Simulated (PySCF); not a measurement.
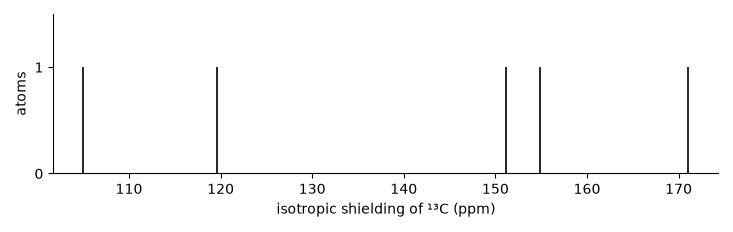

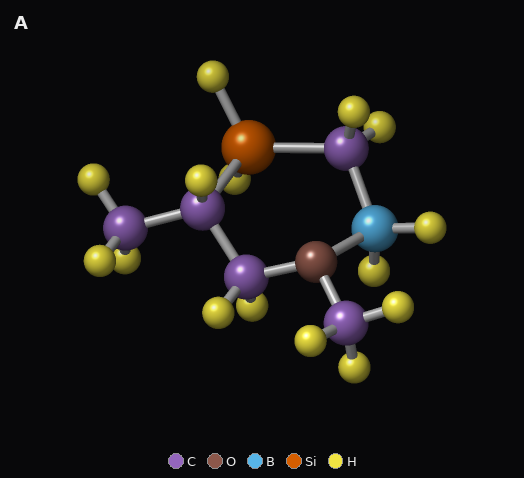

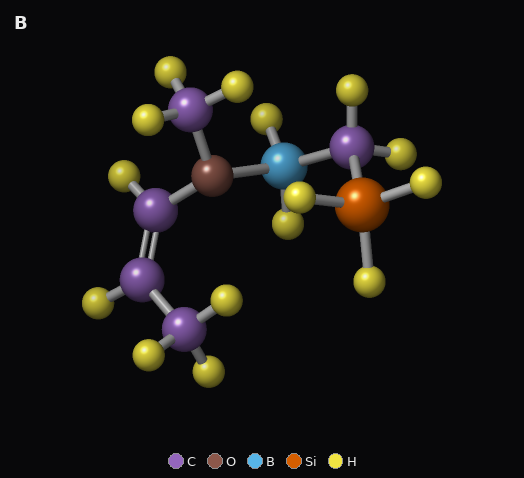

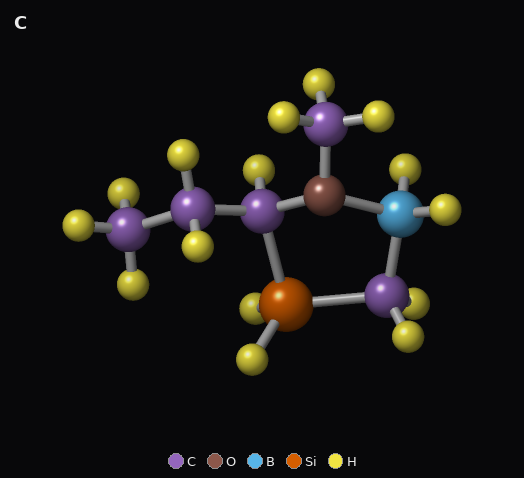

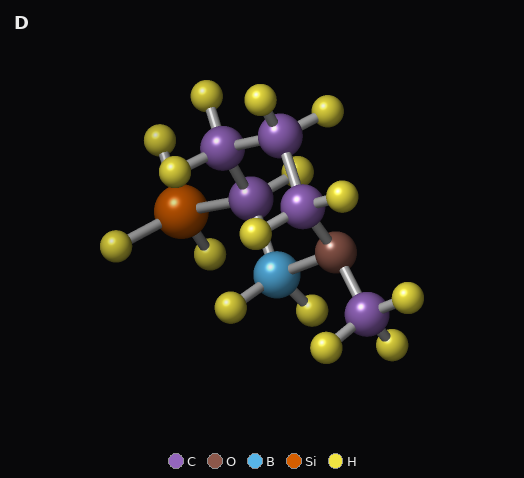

The sticks are computed shieldings of one of the molecules, for one fixed geometry (GFN2-xTB) with near-equal lines merged to their mean. Low shielding means a high chemical shift. Method: GIAO PBE0/pcSseg-1 NMR shielding, non-relativistic, gas phase (PySCF 2.14.0).

**Match the spectrum to a structure.**

D, `C[O+]1[BH2-][C@@H]([SiH3])CCC1`. Its 5 C atoms give lines at 105.0, 119.6, 151.1, 154.9, 171.0 ppm.

The geometry is semi-empirical. Around B, Si such bond lengths and angles can be off by a tenth of an ångström or more and by several degrees, and values that hang on the shape move with them.

Timing: 4 timed runs behind this (PBE0/pcSseg-1 NMR shielding; inputs of 23 atoms) took 84 to 85 s of wall time each, on one thread of Arm Neoverse N1. The hosts were shared with other jobs, which can slow a run.
